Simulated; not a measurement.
## Electronic structure of C2H9NSi in real space

```xyz
13

C    -1.5638    1.3983    0.7716
C    -1.2073    0.7150   -0.5577
N     0.1125   -1.7287    0.7327
Si   -1.0461   -1.1614   -0.4217
H    -0.8091    1.1887    1.5353
H    -1.6340    2.4845    0.6667
H    -2.5248    1.0419    1.1550
H    -0.2661    1.1204   -0.9485
H    -1.9675    0.9362   -1.3173
H    -2.3574   -1.7181    0.0086
H    -0.6782   -1.6980   -1.7605
H    -0.1273   -1.8268    1.7068
H     1.1043   -1.5968    0.6068
```

Geometry: B3LYP-D3(BJ)/6-311G**.

The calculation used an electronic-structure code, isolated molecule in a Gaussian basis; Kohn-Sham density functional theory, functional PBE0.

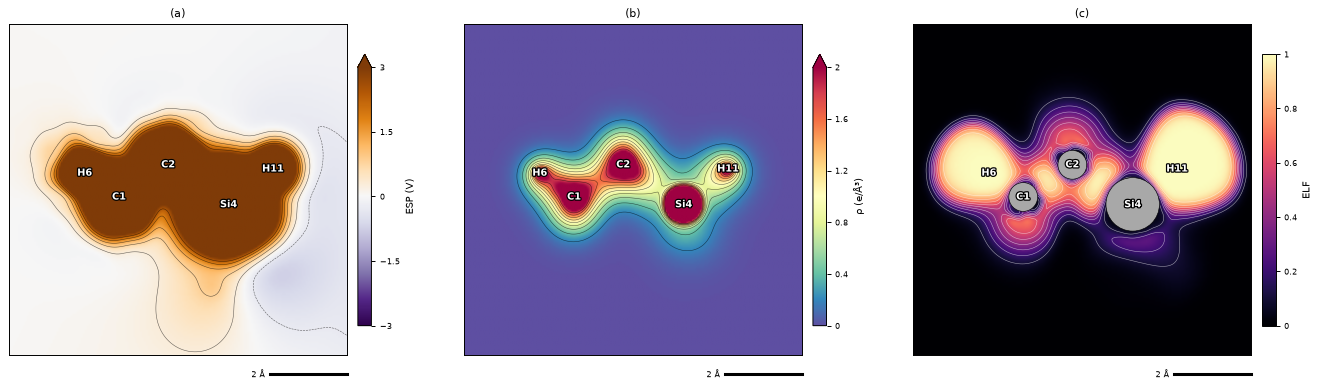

Figure 1. (a) electrostatic potential; (b) electron density; (c) ELF on the plane of atoms C1, C2 and Si4. Grey discs cover the atomic cores in the ELF map.

### What do the fields say about this system?

Atoms in the plane: C, Si and H.
C–C (1.54 Å): the density is about 1.6 e/Å³ at the midpoint; the ELF peaks at about 0.95 between the atoms; a covalent bond.
C–Si (1.89 Å): ρ at the midpoint is about 0.96 e/Å³; the ELF peaks at about 1 between the atoms; localised, covalent bonding.
C–H (1.09 Å): ρ at the midpoint is about 2 e/Å³; the ELF climbs to about 1 towards the hydrogen, as it does in any bond to H; an ordinary covalent bond to hydrogen.
Si–H (1.49 Å): ρ is about 0.82 e/Å³ halfway; the ELF climbs to about 1 towards the hydrogen.
In this plane, outside the dense part of the molecule, the potential is most negative (−0.7 V) near N3, which lies off the plane.

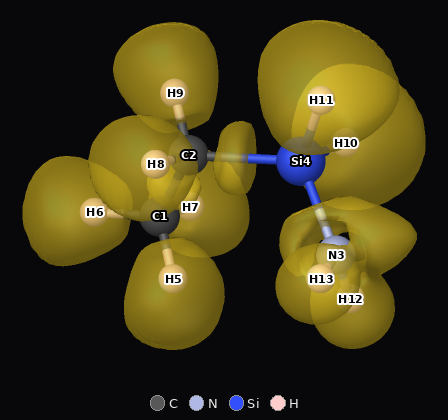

Figure 2. Isosurface of the electron localisation function at 0.8 (yellow), seen at a tilt. Only the valence region is drawn (cores and ρ < 0.01 e/Å³ removed).

### Identify the bonds, lone pairs and shells in this picture.

The surface consists of one region between bonded C–C atoms (shared pairs), one region between bonded C–Si atoms (shared pairs), seven regions around hydrogen nuclei and one joined region spread over several atoms (H, N), in which their bonds and any lone pairs are merged. Along the contacts the grid gives the following. Si–N (1.73 Å): the ELF peaks at about 0.90 between the atoms: a shared but strongly polarised pair.

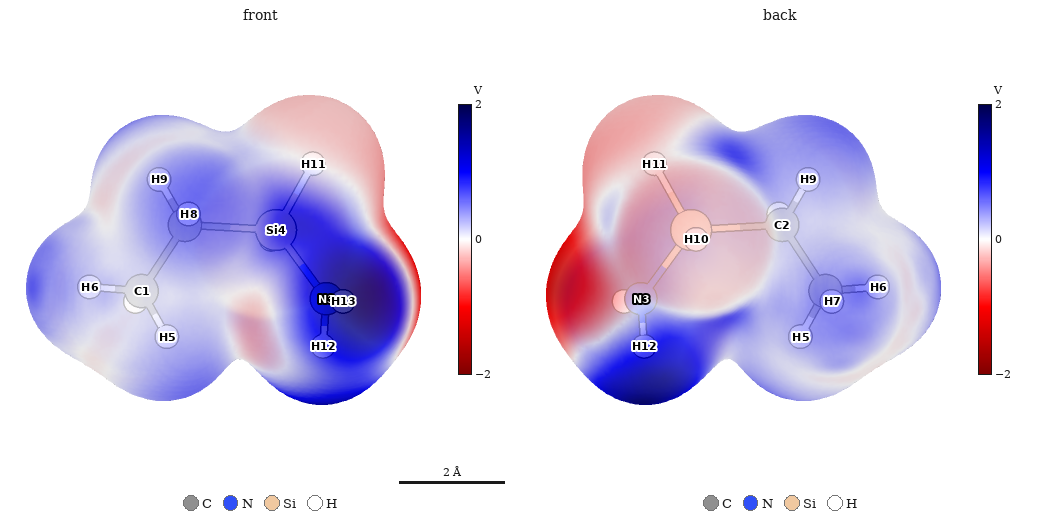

Figure 3. The molecular electrostatic potential painted on the density surface at 0.002 e/bohr³, seen from the front and from behind; red is negative and blue positive.

### Describe the electrostatic potential map.

The most negative region (about −1.3 V) lies over N3, the most positive (about +1.8 V) over H12 and H13. N3 is a likely acceptor of a hydrogen bond.

### How polar is the molecule by this calculation?

Its dipole moment is 1.34 D.

Cost: the run behind this (13 atoms in its input) took 7.8 s (wall time) on 2 threads of Arm Neoverse V2. Launch command: `dft run input.yaml --threads 2 --pin off --max-ram 4350MiB --events-out events.jsonl --progress --plain --runs-dir runs`. The host was shared with other jobs. The program was a development build.
